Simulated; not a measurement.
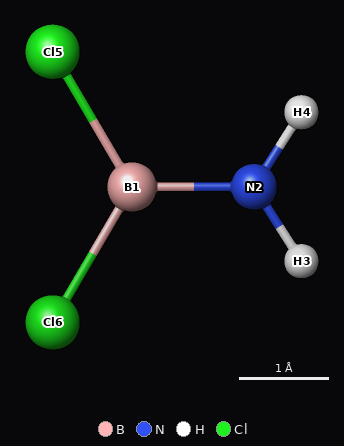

Fig. 1: The input geometry (ball-and-stick view, seen on its broad side; atoms are numbered from 1 in the order of the input). Bond lengths as drawn: B–Cl 1.78 Å, B–N 1.38 Å and H–N 1.00 Å.

**BNH2Cl2: molecular dynamics (part 1 of 3)**

The run: molecular dynamics of BNH2Cl2. Method and program: RHF/def2-SVP.

It belongs to a series of runs on one base structure; here: dynamics from the start. Figures and captions count atoms from 1; the log counts them from 0 in places.

Log
```
Engine: dft, aarch64-unknown-linux-gnu
Functional definition: HF
  exchange = exact_x
  correlation = 0
779 factors; integrals over basis functions are off by at most 5.6e-4 eV
mean field evaluation 1: about -27184.5099 eV, gradient 2.9e1 eV
mean field evaluation 2: about -27184.6377 eV, gradient 2.9e1 eV
mean field evaluation 4: about -27186.6823 eV, gradient 2.4e0 eV
mean field evaluation 8: about -27186.7110 eV, gradient 1.5e-1 eV
mean field -27186.71107743 eV, -999.0932042808 hartree, gradient 4.4e-5 eV, S^2 0.000000; 0 other end points of the search recorded, 0 dependent functions left out
the calculation of the forces begins
reference -27186.71107743 eV, -999.0932042808 hartree; 24, 24 occupied and 50, 50 virtual orbitals, 779 factors
md step     0: t =     0.00 fs  T =   500.0 K  F+E_penalty+E_count = -27186.71107743 eV  E_kin = 0.258520 eV  conserved = -27186.45255743 eV  (36 SCF iters)
these checks for a lower state are left out or cut short: starts, cluster_reference, orbital_swaps, neighbouring_geometries, increment
779 factors; integrals over basis functions are off by at most 5.6e-4 eV
mean field evaluation 16: about -27186.6825 eV, gradient 8.5e-1 eV
mean field -27186.68452016 eV, -999.0922283194 hartree, gradient 8.3e-5 eV, S^2 0.000000; 0 other end points of the search recorded, 0 dependent functions left out
the calculation of the forces begins
reference -27186.68452016 eV, -999.0922283194 hartree; 24, 24 occupied and 50, 50 virtual orbitals, 779 factors
md step     1: t =     1.00 fs  T =   455.4 K  F+E_penalty+E_count = -27186.68452016 eV  E_kin = 0.235462 eV  conserved = -27186.44905807 eV  (33 SCF iters)
[... from here on the SCF iterations and repeated set-up lines of each step are left out, up to the last step ...]
md step     2: t =     2.00 fs  T =   401.9 K  F+E_penalty+E_count = -27186.65323590 eV  E_kin = 0.207804 eV  conserved = -27186.44543230 eV  (33 SCF iters)
md step     3: t =     3.00 fs  T =   417.5 K  F+E_penalty+E_count = -27186.66511088 eV  E_kin = 0.215874 eV  conserved = -27186.44923735 eV  (34 SCF iters)
md step     4: t =     4.00 fs  T =   423.3 K  F+E_penalty+E_count = -27186.67083438 eV  E_kin = 0.218873 eV  conserved = -27186.45196152 eV  (33 SCF iters)
md step     5: t =     5.00 fs  T =   352.6 K  F+E_penalty+E_count = -27186.63124576 eV  E_kin = 0.182284 eV  conserved = -27186.44896139 eV  (33 SCF iters)
md step     6: t =     6.00 fs  T =   276.1 K  F+E_penalty+E_count = -27186.58832418 eV  E_kin = 0.142771 eV  conserved = -27186.44555340 eV  (33 SCF iters)
md step     7: t =     7.00 fs  T =   276.3 K  F+E_penalty+E_count = -27186.59032756 eV  E_kin = 0.142862 eV  conserved = -27186.44746557 eV  (34 SCF iters)
md step     8: t =     8.00 fs  T =   305.8 K  F+E_penalty+E_count = -27186.60980242 eV  E_kin = 0.158128 eV  conserved = -27186.45167400 eV  (33 SCF iters)
md step     9: t =     9.00 fs  T =   267.0 K  F+E_penalty+E_count = -27186.58851300 eV  E_kin = 0.138060 eV  conserved = -27186.45045325 eV  (33 SCF iters)
md step    10: t =    10.00 fs  T =   194.5 K  F+E_penalty+E_count = -27186.54594592 eV  E_kin = 0.100582 eV  conserved = -27186.44536382 eV  (33 SCF iters)
md step    11: t =    11.00 fs  T =   199.6 K  F+E_penalty+E_count = -27186.55033869 eV  E_kin = 0.103209 eV  conserved = -27186.44712958 eV  (26 SCF iters)
md step    12: t =    12.00 fs  T =   245.4 K  F+E_penalty+E_count = -27186.57869613 eV  E_kin = 0.126893 eV  conserved = -27186.45180310 eV  (33 SCF iters)
md step    13: t =    13.00 fs  T =   223.0 K  F+E_penalty+E_count = -27186.56571352 eV  E_kin = 0.115314 eV  conserved = -27186.45039919 eV  (34 SCF iters)
md step    14: t =    14.00 fs  T =   159.1 K  F+E_penalty+E_count = -27186.52845370 eV  E_kin = 0.082242 eV  conserved = -27186.44621179 eV  (33 SCF iters)
md step    15: t =    15.00 fs  T =   153.6 K  F+E_penalty+E_count = -27186.52583940 eV  E_kin = 0.079441 eV  conserved = -27186.44639845 eV  (26 SCF iters)
md step    16: t =    16.00 fs  T =   202.3 K  F+E_penalty+E_count = -27186.55523057 eV  E_kin = 0.104583 eV  conserved = -27186.45064765 eV  (33 SCF iters)
md step    17: t =    17.00 fs  T =   203.7 K  F+E_penalty+E_count = -27186.55694188 eV  E_kin = 0.105304 eV  conserved = -27186.45163759 eV  (33 SCF iters)
md step    18: t =    18.00 fs  T =   141.4 K  F+E_penalty+E_count = -27186.51984325 eV  E_kin = 0.073086 eV  conserved = -27186.44675741 eV  (33 SCF iters)
md step    19: t =    19.00 fs  T =   127.5 K  F+E_penalty+E_count = -27186.51149260 eV  E_kin = 0.065922 eV  conserved = -27186.44557079 eV  (26 SCF iters)
md step    20: t =    20.00 fs  T =   186.9 K  F+E_penalty+E_count = -27186.54732743 eV  E_kin = 0.096612 eV  conserved = -27186.45071563 eV  (33 SCF iters)
md step    21: t =    21.00 fs  T =   206.2 K  F+E_penalty+E_count = -27186.55807359 eV  E_kin = 0.106604 eV  conserved = -27186.45146946 eV  (33 SCF iters)
md step    22: t =    22.00 fs  T =   161.3 K  F+E_penalty+E_count = -27186.53065258 eV  E_kin = 0.083424 eV  conserved = -27186.44722901 eV  (36 SCF iters)
md step    23: t =    23.00 fs  T =   152.1 K  F+E_penalty+E_count = -27186.52423077 eV  E_kin = 0.078646 eV  conserved = -27186.44558481 eV  (35 SCF iters)
md step    24: t =    24.00 fs  T =   218.8 K  F+E_penalty+E_count = -27186.56234713 eV  E_kin = 0.113149 eV  conserved = -27186.44919779 eV  (34 SCF iters)
md step    25: t =    25.00 fs  T =   274.0 K  F+E_penalty+E_count = -27186.59375297 eV  E_kin = 0.141693 eV  conserved = -27186.45205977 eV  (33 SCF iters)
md step    26: t =    26.00 fs  T =   251.7 K  F+E_penalty+E_count = -27186.57900231 eV  E_kin = 0.130163 eV  conserved = -27186.44883946 eV  (33 SCF iters)
md step    27: t =    27.00 fs  T =   228.8 K  F+E_penalty+E_count = -27186.56361130 eV  E_kin = 0.118278 eV  conserved = -27186.44533376 eV  (35 SCF iters)
md step    28: t =    28.00 fs  T =   277.4 K  F+E_penalty+E_count = -27186.59288387 eV  E_kin = 0.143446 eV  conserved = -27186.44943740 eV  (33 SCF iters)
md step    29: t =    29.00 fs  T =   310.7 K  F+E_penalty+E_count = -27186.61303769 eV  E_kin = 0.160627 eV  conserved = -27186.45241077 eV  (35 SCF iters)
md step    30: t =    30.00 fs  T =   258.1 K  F+E_penalty+E_count = -27186.58238831 eV  E_kin = 0.133466 eV  conserved = -27186.44892238 eV  (35 SCF iters)
md step    31: t =    31.00 fs  T =   199.4 K  F+E_penalty+E_count = -27186.54880919 eV  E_kin = 0.103096 eV  conserved = -27186.44571368 eV  (35 SCF iters)
md step    32: t =    32.00 fs  T =   212.4 K  F+E_penalty+E_count = -27186.55791170 eV  E_kin = 0.109825 eV  conserved = -27186.44808685 eV  (35 SCF iters)
md step    33: t =    33.00 fs  T =   241.4 K  F+E_penalty+E_count = -27186.57658943 eV  E_kin = 0.124815 eV  conserved = -27186.45177398 eV  (35 SCF iters)
md step    34: t =    34.00 fs  T =   198.3 K  F+E_penalty+E_count = -27186.55288369 eV  E_kin = 0.102553 eV  conserved = -27186.45033092 eV  (33 SCF iters)
md step    35: t =    35.00 fs  T =   123.9 K  F+E_penalty+E_count = -27186.50954195 eV  E_kin = 0.064085 eV  conserved = -27186.44545710 eV  (34 SCF iters)
md step    36: t =    36.00 fs  T =   125.7 K  F+E_penalty+E_count = -27186.51217476 eV  E_kin = 0.065002 eV  conserved = -27186.44717305 eV  (33 SCF iters)
md step    37: t =    37.00 fs  T =   166.4 K  F+E_penalty+E_count = -27186.53790135 eV  E_kin = 0.086045 eV  conserved = -27186.45185617 eV  (33 SCF iters)
md step    38: t =    38.00 fs  T =   140.6 K  F+E_penalty+E_count = -27186.52268967 eV  E_kin = 0.072687 eV  conserved = -27186.45000286 eV  (33 SCF iters)
md step    39: t =    39.00 fs  T =    85.3 K  F+E_penalty+E_count = -27186.48989931 eV  E_kin = 0.044081 eV  conserved = -27186.44581795 eV  (34 SCF iters)
md step    40: t =    40.00 fs  T =    98.9 K  F+E_penalty+E_count = -27186.49786568 eV  E_kin = 0.051155 eV  conserved = -27186.44671072 eV  (26 SCF iters)
md step    41: t =    41.00 fs  T =   163.1 K  F+E_penalty+E_count = -27186.53497327 eV  E_kin = 0.084334 eV  conserved = -27186.45063911 eV  (33 SCF iters)
md step    42: t =    42.00 fs  T =   181.2 K  F+E_penalty+E_count = -27186.54497711 eV  E_kin = 0.093713 eV  conserved = -27186.45126437 eV  (33 SCF iters)
md step    43: t =    43.00 fs  T =   143.7 K  F+E_penalty+E_count = -27186.52122337 eV  E_kin = 0.074283 eV  conserved = -27186.44694017 eV  (33 SCF iters)
md step    44: t =    44.00 fs  T =   152.1 K  F+E_penalty+E_count = -27186.52453715 eV  E_kin = 0.078664 eV  conserved = -27186.44587358 eV  (36 SCF iters)
md step    45: t =    45.00 fs  T =   226.0 K  F+E_penalty+E_count = -27186.56781312 eV  E_kin = 0.116829 eV  conserved = -27186.45098387 eV  (33 SCF iters)
md step    46: t =    46.00 fs  T =   252.9 K  F+E_penalty+E_count = -27186.58235641 eV  E_kin = 0.130756 eV  conserved = -27186.45160017 eV  (33 SCF iters)
md step    47: t =    47.00 fs  T =   213.3 K  F+E_penalty+E_count = -27186.55740751 eV  E_kin = 0.110300 eV  conserved = -27186.44710770 eV  (34 SCF iters)
md step    48: t =    48.00 fs  T =   209.2 K  F+E_penalty+E_count = -27186.55422895 eV  E_kin = 0.108173 eV  conserved = -27186.44605557 eV  (33 SCF iters)
md step    49: t =    49.00 fs  T =   269.5 K  F+E_penalty+E_count = -27186.58891025 eV  E_kin = 0.139343 eV  conserved = -27186.44956680 eV  (33 SCF iters)
md step    50: t =    50.00 fs  T =   310.5 K  F+E_penalty+E_count = -27186.61205442 eV  E_kin = 0.160549 eV  conserved = -27186.45150588 eV  (33 SCF iters)
md step    51: t =    51.00 fs  T =   287.8 K  F+E_penalty+E_count = -27186.59707457 eV  E_kin = 0.148812 eV  conserved = -27186.44826224 eV  (33 SCF iters)
md step    52: t =    52.00 fs  T =   281.9 K  F+E_penalty+E_count = -27186.59102149 eV  E_kin = 0.145754 eV  conserved = -27186.44526772 eV  (34 SCF iters)
md step    53: t =    53.00 fs  T =   353.7 K  F+E_penalty+E_count = -27186.63236187 eV  E_kin = 0.182884 eV  conserved = -27186.44947772 eV  (33 SCF iters)
md step    54: t =    54.00 fs  T =   411.3 K  F+E_penalty+E_count = -27186.66489106 eV  E_kin = 0.212656 eV  conserved = -27186.45223466 eV  (33 SCF iters)
md step    55: t =    55.00 fs  T =   390.3 K  F+E_penalty+E_count = -27186.65019594 eV  E_kin = 0.201812 eV  conserved = -27186.44838413 eV  (33 SCF iters)
md step    56: t =    56.00 fs  T =   374.7 K  F+E_penalty+E_count = -27186.63973837 eV  E_kin = 0.193759 eV  conserved = -27186.44597896 eV  (33 SCF iters)
md step    57: t =    57.00 fs  T =   423.0 K  F+E_penalty+E_count = -27186.66774777 eV  E_kin = 0.218716 eV  conserved = -27186.44903193 eV  (33 SCF iters)
md step    58: t =    58.00 fs  T =   464.8 K  F+E_penalty+E_count = -27186.69218153 eV  E_kin = 0.240332 eV  conserved = -27186.45184965 eV  (33 SCF iters)
md step    59: t =    59.00 fs  T =   430.4 K  F+E_penalty+E_count = -27186.67243208 eV  E_kin = 0.222509 eV  conserved = -27186.44992358 eV  (33 SCF iters)
md step    60: t =    60.00 fs  T =   370.5 K  F+E_penalty+E_count = -27186.63750090 eV  E_kin = 0.191588 eV  conserved = -27186.44591322 eV  (33 SCF iters)
md step    61: t =    61.00 fs  T =   373.8 K  F+E_penalty+E_count = -27186.64126761 eV  E_kin = 0.193291 eV  conserved = -27186.44797677 eV  (33 SCF iters)
md step    62: t =    62.00 fs  T =   393.2 K  F+E_penalty+E_count = -27186.65541291 eV  E_kin = 0.203313 eV  conserved = -27186.45209942 eV  (33 SCF iters)
md step    63: t =    63.00 fs  T =   338.1 K  F+E_penalty+E_count = -27186.62441815 eV  E_kin = 0.174805 eV  conserved = -27186.44961328 eV  (33 SCF iters)
md step    64: t =    64.00 fs  T =   262.1 K  F+E_penalty+E_count = -27186.58118558 eV  E_kin = 0.135540 eV  conserved = -27186.44564593 eV  (33 SCF iters)
md step    65: t =    65.00 fs  T =   257.8 K  F+E_penalty+E_count = -27186.58065032 eV  E_kin = 0.133304 eV  conserved = -27186.44734648 eV  (34 SCF iters)
md step    66: t =    66.00 fs  T =   290.1 K  F+E_penalty+E_count = -27186.60074767 eV  E_kin = 0.150003 eV  conserved = -27186.45074485 eV  (36 SCF iters)
md step    67: t =    67.00 fs  T =   274.2 K  F+E_penalty+E_count = -27186.59221405 eV  E_kin = 0.141785 eV  conserved = -27186.45042900 eV  (33 SCF iters)
md step    68: t =    68.00 fs  T =   221.2 K  F+E_penalty+E_count = -27186.56091597 eV  E_kin = 0.114352 eV  conserved = -27186.44656370 eV  (33 SCF iters)
md step    69: t =    69.00 fs  T =   222.6 K  F+E_penalty+E_count = -27186.56139819 eV  E_kin = 0.115069 eV  conserved = -27186.44632918 eV  (26 SCF iters)
md step    70: t =    70.00 fs  T =   278.2 K  F+E_penalty+E_count = -27186.59503840 eV  E_kin = 0.143850 eV  conserved = -27186.45118815 eV  (33 SCF iters)
md step    71: t =    71.00 fs  T =   280.8 K  F+E_penalty+E_count = -27186.59641498 eV  E_kin = 0.145191 eV  conserved = -27186.45122385 eV  (33 SCF iters)
md step    72: t =    72.00 fs  T =   227.0 K  F+E_penalty+E_count = -27186.56404593 eV  E_kin = 0.117351 eV  conserved = -27186.44669461 eV  (34 SCF iters)
md step    73: t =    73.00 fs  T =   217.0 K  F+E_penalty+E_count = -27186.55892653 eV  E_kin = 0.112207 eV  conserved = -27186.44671906 eV  (33 SCF iters)
md step    74: t =    74.00 fs  T =   255.8 K  F+E_penalty+E_count = -27186.58255269 eV  E_kin = 0.132283 eV  conserved = -27186.45026953 eV  (33 SCF iters)
md step    75: t =    75.00 fs  T =   258.2 K  F+E_penalty+E_count = -27186.58455990 eV  E_kin = 0.133482 eV  conserved = -27186.45107763 eV  (33 SCF iters)
md step    76: t =    76.00 fs  T =   204.1 K  F+E_penalty+E_count = -27186.55330001 eV  E_kin = 0.105503 eV  conserved = -27186.44779714 eV  (33 SCF iters)
md step    77: t =    77.00 fs  T =   176.1 K  F+E_penalty+E_count = -27186.53665483 eV  E_kin = 0.091033 eV  conserved = -27186.44562157 eV  (35 SCF iters)
md step    78: t =    78.00 fs  T =   218.7 K  F+E_penalty+E_count = -27186.56267100 eV  E_kin = 0.113092 eV  conserved = -27186.44957911 eV  (34 SCF iters)
md step    79: t =    79.00 fs  T =   243.6 K  F+E_penalty+E_count = -27186.57775769 eV  E_kin = 0.125944 eV  conserved = -27186.45181376 eV  (33 SCF iters)
md step    80: t =    80.00 fs  T =   201.8 K  F+E_penalty+E_count = -27186.55196860 eV  E_kin = 0.104324 eV  conserved = -27186.44764432 eV  (33 SCF iters)
md step    81: t =    81.00 fs  T =   184.5 K  F+E_penalty+E_count = -27186.54114160 eV  E_kin = 0.095381 eV  conserved = -27186.44576110 eV  (33 SCF iters)
md step    82: t =    82.00 fs  T =   237.6 K  F+E_penalty+E_count = -27186.57215476 eV  E_kin = 0.122870 eV  conserved = -27186.44928519 eV  (33 SCF iters)
md step    83: t =    83.00 fs  T =   281.3 K  F+E_penalty+E_count = -27186.59680319 eV  E_kin = 0.145419 eV  conserved = -27186.45138372 eV  (33 SCF iters)
md step    84: t =    84.00 fs  T =   260.3 K  F+E_penalty+E_count = -27186.58371740 eV  E_kin = 0.134588 eV  conserved = -27186.44912954 eV  (33 SCF iters)
md step    85: t =    85.00 fs  T =   231.9 K  F+E_penalty+E_count = -27186.56590251 eV  E_kin = 0.119907 eV  conserved = -27186.44599593 eV  (34 SCF iters)
md step    86: t =    86.00 fs  T =   265.1 K  F+E_penalty+E_count = -27186.58549905 eV  E_kin = 0.137082 eV  conserved = -27186.44841681 eV  (33 SCF iters)
md step    87: t =    87.00 fs  T =   301.6 K  F+E_penalty+E_count = -27186.60830175 eV  E_kin = 0.155951 eV  conserved = -27186.45235099 eV  (33 SCF iters)
md step    88: t =    88.00 fs  T =   255.5 K  F+E_penalty+E_count = -27186.58177769 eV  E_kin = 0.132124 eV  conserved = -27186.44965351 eV  (36 SCF iters)
md step    89: t =    89.00 fs  T =   187.4 K  F+E_penalty+E_count = -27186.54265370 eV  E_kin = 0.096911 eV  conserved = -27186.44574309 eV  (33 SCF iters)
md step    90: t =    90.00 fs  T =   185.8 K  F+E_penalty+E_count = -27186.54422695 eV  E_kin = 0.096071 eV  conserved = -27186.44815602 eV  (34 SCF iters)
md step    91: t =    91.00 fs  T =   201.7 K  F+E_penalty+E_count = -27186.55549961 eV  E_kin = 0.104296 eV  conserved = -27186.45120382 eV  (33 SCF iters)
md step    92: t =    92.00 fs  T =   159.3 K  F+E_penalty+E_count = -27186.53221200 eV  E_kin = 0.082366 eV  conserved = -27186.44984579 eV  (33 SCF iters)
md step    93: t =    93.00 fs  T =    92.8 K  F+E_penalty+E_count = -27186.49409164 eV  E_kin = 0.047957 eV  conserved = -27186.44613485 eV  (34 SCF iters)
md step    94: t =    94.00 fs  T =    90.9 K  F+E_penalty+E_count = -27186.49359319 eV  E_kin = 0.047017 eV  conserved = -27186.44657578 eV  (26 SCF iters)
md step    95: t =    95.00 fs  T =   138.8 K  F+E_penalty+E_count = -27186.52297789 eV  E_kin = 0.071772 eV  conserved = -27186.45120631 eV  (34 SCF iters)
md step    96: t =    96.00 fs  T =   133.3 K  F+E_penalty+E_count = -27186.51973908 eV  E_kin = 0.068945 eV  conserved = -27186.45079431 eV  (33 SCF iters)
md step    97: t =    97.00 fs  T =    86.0 K  F+E_penalty+E_count = -27186.49046577 eV  E_kin = 0.044481 eV  conserved = -27186.44598486 eV  (33 SCF iters)
md step    98: t =    98.00 fs  T =   101.8 K  F+E_penalty+E_count = -27186.49953002 eV  E_kin = 0.052645 eV  conserved = -27186.44688491 eV  (26 SCF iters)
md step    99: t =    99.00 fs  T =   165.3 K  F+E_penalty+E_count = -27186.53634902 eV  E_kin = 0.085463 eV  conserved = -27186.45088604 eV  (33 SCF iters)
md step   100: t =   100.00 fs  T =   180.2 K  F+E_penalty+E_count = -27186.54398544 eV  E_kin = 0.093187 eV  conserved = -27186.45079845 eV  (33 SCF iters)
md step   101: t =   101.00 fs  T =   144.9 K  F+E_penalty+E_count = -27186.52217050 eV  E_kin = 0.074921 eV  conserved = -27186.44724920 eV  (33 SCF iters)
md step   102: t =   102.00 fs  T =   147.2 K  F+E_penalty+E_count = -27186.52210745 eV  E_kin = 0.076090 eV  conserved = -27186.44601769 eV  (34 SCF iters)
md step   103: t =   103.00 fs  T =   211.1 K  F+E_penalty+E_count = -27186.55936080 eV  E_kin = 0.109161 eV  conserved = -27186.45019978 eV  (33 SCF iters)
md step   104: t =   104.00 fs  T =   240.9 K  F+E_penalty+E_count = -27186.57651471 eV  E_kin = 0.124568 eV  conserved = -27186.45194697 eV  (33 SCF iters)
md step   105: t =   105.00 fs  T =   201.4 K  F+E_penalty+E_count = -27186.55139769 eV  E_kin = 0.104152 eV  conserved = -27186.44724600 eV  (34 SCF iters)
md step   106: t =   106.00 fs  T =   196.7 K  F+E_penalty+E_count = -27186.54751548 eV  E_kin = 0.101726 eV  conserved = -27186.44578943 eV  (34 SCF iters)
md step   107: t =   107.00 fs  T =   262.2 K  F+E_penalty+E_count = -27186.58555957 eV  E_kin = 0.135577 eV  conserved = -27186.44998207 eV  (33 SCF iters)
md step   108: t =   108.00 fs  T =   304.1 K  F+E_penalty+E_count = -27186.60850692 eV  E_kin = 0.157243 eV  conserved = -27186.45126413 eV  (33 SCF iters)
md step   109: t =   109.00 fs  T =   285.9 K  F+E_penalty+E_count = -27186.59591284 eV  E_kin = 0.147812 eV  conserved = -27186.44810113 eV  (33 SCF iters)
md step   110: t =   110.00 fs  T =   285.1 K  F+E_penalty+E_count = -27186.59304928 eV  E_kin = 0.147421 eV  conserved = -27186.44562783 eV  (34 SCF iters)
md step   111: t =   111.00 fs  T =   357.4 K  F+E_penalty+E_count = -27186.63351042 eV  E_kin = 0.184777 eV  conserved = -27186.44873347 eV  (36 SCF iters)
md step   112: t =   112.00 fs  T =   427.3 K  F+E_penalty+E_count = -27186.67327632 eV  E_kin = 0.220947 eV  conserved = -27186.45232937 eV  (33 SCF iters)
md step   113: t =   113.00 fs  T =   415.1 K  F+E_penalty+E_count = -27186.66391677 eV  E_kin = 0.214643 eV  conserved = -27186.44927393 eV  (33 SCF iters)
md step   114: t =   114.00 fs  T =   390.3 K  F+E_penalty+E_count = -27186.64743711 eV  E_kin = 0.201777 eV  conserved = -27186.44566037 eV  (33 SCF iters)
md step   115: t =   115.00 fs  T =   430.8 K  F+E_penalty+E_count = -27186.67183506 eV  E_kin = 0.222754 eV  conserved = -27186.44908120 eV  (33 SCF iters)
md step   116: t =   116.00 fs  T =   465.1 K  F+E_penalty+E_count = -27186.69249212 eV  E_kin = 0.240491 eV  conserved = -27186.45200089 eV  (33 SCF iters)
md step   117: t =   117.00 fs  T =   420.4 K  F+E_penalty+E_count = -27186.66699018 eV  E_kin = 0.217366 eV  conserved = -27186.44962385 eV  (34 SCF iters)
md step   118: t =   118.00 fs  T =   353.3 K  F+E_penalty+E_count = -27186.62868394 eV  E_kin = 0.182646 eV  conserved = -27186.44603782 eV  (33 SCF iters)
md step   119: t =   119.00 fs  T =   349.9 K  F+E_penalty+E_count = -27186.62820935 eV  E_kin = 0.180900 eV  conserved = -27186.44730918 eV  (34 SCF iters)
md step   120: t =   120.00 fs  T =   377.3 K  F+E_penalty+E_count = -27186.64674555 eV  E_kin = 0.195097 eV  conserved = -27186.45164868 eV  (33 SCF iters)
md step   121: t =   121.00 fs  T =   337.4 K  F+E_penalty+E_count = -27186.62509545 eV  E_kin = 0.174462 eV  conserved = -27186.45063339 eV  (33 SCF iters)
md step   122: t =   122.00 fs  T =   259.2 K  F+E_penalty+E_count = -27186.57950260 eV  E_kin = 0.134020 eV  conserved = -27186.44548309 eV  (33 SCF iters)
md step   123: t =   123.00 fs  T =   255.2 K  F+E_penalty+E_count = -27186.57891901 eV  E_kin = 0.131955 eV  conserved = -27186.44696435 eV  (33 SCF iters)
md step   124: t =   124.00 fs  T =   296.9 K  F+E_penalty+E_count = -27186.60485491 eV  E_kin = 0.153503 eV  conserved = -27186.45135153 eV  (33 SCF iters)
md step   125: t =   125.00 fs  T =   280.9 K  F+E_penalty+E_count = -27186.59561285 eV  E_kin = 0.145223 eV  conserved = -27186.45038949 eV  (33 SCF iters)
md step   126: t =   126.00 fs  T =   224.4 K  F+E_penalty+E_count = -27186.56249717 eV  E_kin = 0.116023 eV  conserved = -27186.44647415 eV  (33 SCF iters)
md step   127: t =   127.00 fs  T =   222.2 K  F+E_penalty+E_count = -27186.56107970 eV  E_kin = 0.114869 eV  conserved = -27186.44621081 eV  (26 SCF iters)
md step   128: t =   128.00 fs  T =   277.4 K  F+E_penalty+E_count = -27186.59407044 eV  E_kin = 0.143443 eV  conserved = -27186.45062731 eV  (33 SCF iters)
```

Run time: the run behind this (6 atoms in its input) took 3.7 min on one thread of Arm Neoverse V1, with a peak memory of 0.12 GiB. Launch command: `dft run input.yaml --threads 1 --pin off --max-ram 2048MiB --backend cpu --events-out ev --progress --plain --runs-dir out`. The host was shared, so the time is rough. The program was a development build.
